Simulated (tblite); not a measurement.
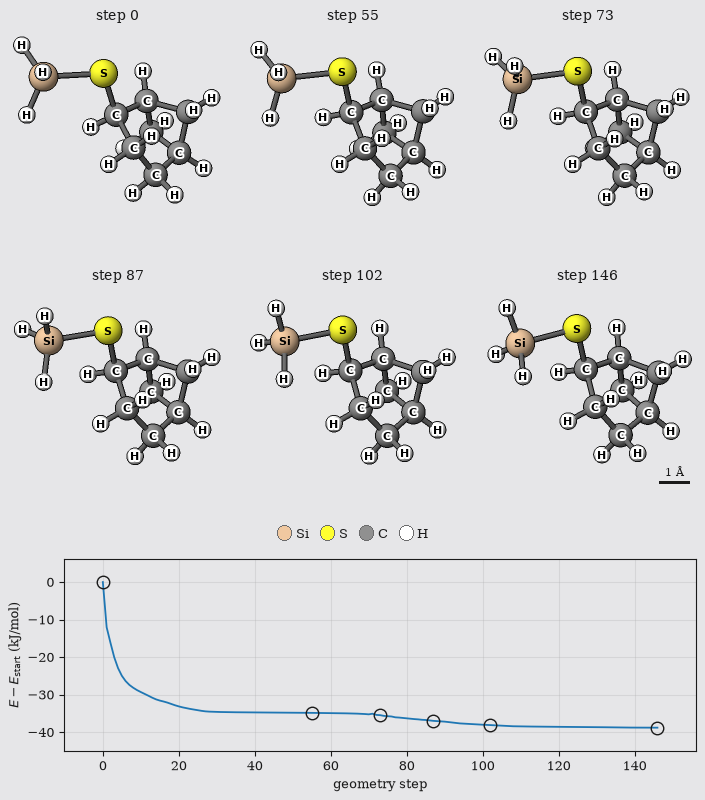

Frames of a relaxation of C7H14SSi, marked on the history of the run. The picture is a ball-and-stick view, seen from a free direction.

Computed with tblite 0.8.0, GFN2-xTB geometry optimisation, gas phase. 

Describe the path.

After 146 geometry steps the energy has fallen by 38.8 kJ/mol. The atom that moves furthest after the best rigid fit is an H atom (1.72 Å). Largest moves by element: H 1.72 Å, Si 0.35 Å, C 0.33 Å, S 0.21 Å. Among the contacts that change: C–S 1.810 → 1.846 Å, C–H 1.121 → 1.092 Å, C–C 1.502 → 1.526 Å, S–Si 2.154 → 2.136 Å. Bond angles that change, for instance: Si–S–C 111.3° → 101.4°, S–C–H 113.4° → 105.7°, C–C–H 117.0° → 111.2°. Among other motions, torsion angles change about S–Si by about 65°. The run took 1.2 s on 1 thread of Arm Neoverse V2, with other jobs on the host. From step 0 to 55: an H atom moves most (0.34 Å), energy −34.8 kJ/mol. From step 55 to 73: an H atom moves most (0.34 Å), energy −0.61 kJ/mol. From step 73 to 87: an H atom moves most (0.52 Å), energy −1.52 kJ/mol. From step 87 to 102: an H atom moves most (0.50 Å), energy −1.11 kJ/mol. From step 102 to 146: an H atom moves most (0.40 Å), energy −0.71 kJ/mol.

```json
{"step": "0", "E − E(0), kJ/mol": "0.00"}
{"step": "1", "E − E(0), kJ/mol": "-12.05"}
{"step": "2", "E − E(0), kJ/mol": "-16.17"}
{"step": "3", "E − E(0), kJ/mol": "-20.05"}
{"step": "4", "E − E(0), kJ/mol": "-22.93"}
{"step": "5", "E − E(0), kJ/mol": "-24.97"}
{"step": "6", "E − E(0), kJ/mol": "-26.39"}
{"step": "7", "E − E(0), kJ/mol": "-27.42"}
{"step": "8", "E − E(0), kJ/mol": "-28.16"}
{"step": "9", "E − E(0), kJ/mol": "-28.79"}
{"step": "10", "E − E(0), kJ/mol": "-29.30"}
{"step": "17", "E − E(0), kJ/mol": "-32.12"}
{"step": "24", "E − E(0), kJ/mol": "-33.97"}
{"step": "31", "E − E(0), kJ/mol": "-34.62"}
{"step": "39", "E − E(0), kJ/mol": "-34.73"}
{"step": "46", "E − E(0), kJ/mol": "-34.77"}
{"step": "53", "E − E(0), kJ/mol": "-34.82"}
{"step": "60", "E − E(0), kJ/mol": "-34.91"}
{"step": "67", "E − E(0), kJ/mol": "-35.06"}
{"step": "74", "E − E(0), kJ/mol": "-35.65"}
{"step": "82", "E − E(0), kJ/mol": "-36.51"}
{"step": "89", "E − E(0), kJ/mol": "-37.12"}
{"step": "96", "E − E(0), kJ/mol": "-37.78"}
{"step": "103", "E − E(0), kJ/mol": "-38.15"}
{"step": "110", "E − E(0), kJ/mol": "-38.45"}
{"step": "117", "E − E(0), kJ/mol": "-38.54"}
{"step": "125", "E − E(0), kJ/mol": "-38.60"}
{"step": "132", "E − E(0), kJ/mol": "-38.68"}
{"step": "139", "E − E(0), kJ/mol": "-38.77"}
{"step": "146", "E − E(0), kJ/mol": "-38.79"}
```
